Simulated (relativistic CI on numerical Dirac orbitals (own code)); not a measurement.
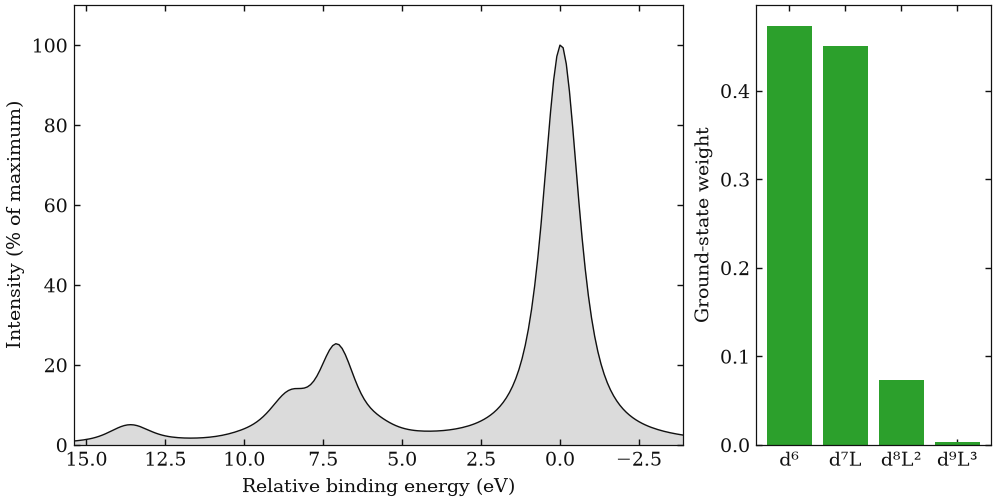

1s photoemission of nominal Fe²⁺ (d⁶) with Δ = 2.3, U_dd = 5.3, U_pd = 6.2, 10Dq = 1.25 (ligand 0.8), V(eg) = 2.2, V(t2g) = −1.05 eV, final-state hopping scaled by 1. Charge-transfer multiplet model of a cubic metal–ligand cluster, up to 3 ligand holes (L), atomic integrals computed for Dirac–Coulomb–Breit ions and scaled by 0.9, 300 K, Voigt broadening (Lorentzian 1.1 eV, Gaussian 0.6 eV). Energies are counted from the highest peak in the lower part of the range.

Describe the spectrum and the ground state.

Answer. The main maxima lie at 0.0 eV (100) and 7.1 eV (25), heights in % of the largest. The ground state is 47 % d⁶, 45 % d⁷L and 7 % d⁸L², with 6.61 d electrons and S = 0.04.
